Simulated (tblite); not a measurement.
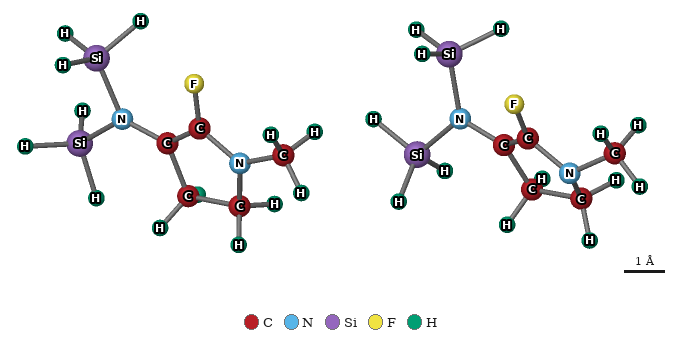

Two geometries of C5H13FN2Si2, drawn at one scale. One is the start of a relaxation, the other its converged end. A ball-and-stick model, seen at a tilt.

Method: tblite 0.8.0, GFN2-xTB geometry optimisation, gas phase. 

### Which geometry has the lower energy?

The right one is the relaxed one. Over 219 geometry steps the energy falls by 51.2 kJ/mol. An H atom moves most after the best rigid fit: 1.63 Å. Largest moves by element: H 1.63 Å, F 0.82 Å, C 0.41 Å, N 0.38 Å, Si 0.36 Å. Some distances before and after: Si–Si 2.732 → 3.099 Å, H–Si 1.487 → 1.460 Å, C–N 1.376 → 1.402 Å, C–H 1.115 → 1.090 Å. Among the angles between lasting bonds that change: Si–N–Si 104.8° → 125.1°, C–N–Si 128.5° → 117.7°, C–N–Si 126.6° → 116.8°. Among other motions, torsion angles change about N–Si by about 55°, C–N by about 25°. The run took 1.9 s on 1 thread of Arm Neoverse V2 (shared host).
